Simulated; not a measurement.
# Dielectric screening across 12 layers of NaCl(110)

12 layers of NaCl(110) in a weak electric field along the normal (PBE in the unnamed code), with the atoms relaxed in the field. The curve is the change of the local field over that of the applied one, averaged over planes and then over 2.0 Å along z; ticks mark the 12 atomic layers.

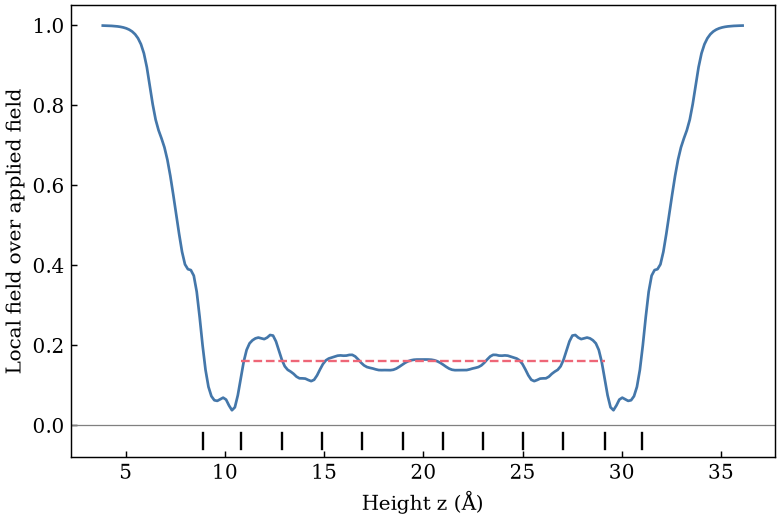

At the edges of the plot the field comes close to the applied one. In the middle it averages 0.16 of the applied field (dashed), whose inverse, about 6.2, is a rough figure for the permittivity of the interior across the layers, from electrons and atoms together.

Unless a measurement is named, the values are calculated.

Measured cost of this study's runs, whether or not they are used above (unnamed code, relaxation of atoms, PBE, NaCl, 24 atoms, k-mesh 8×6×1, cutoff 420 eV): 2 runs, 2.5 min each, on 4 threads of Intel Xeon Platinum 8259CL at 2.50GHz (Skylake/Cascade Lake), shared host.
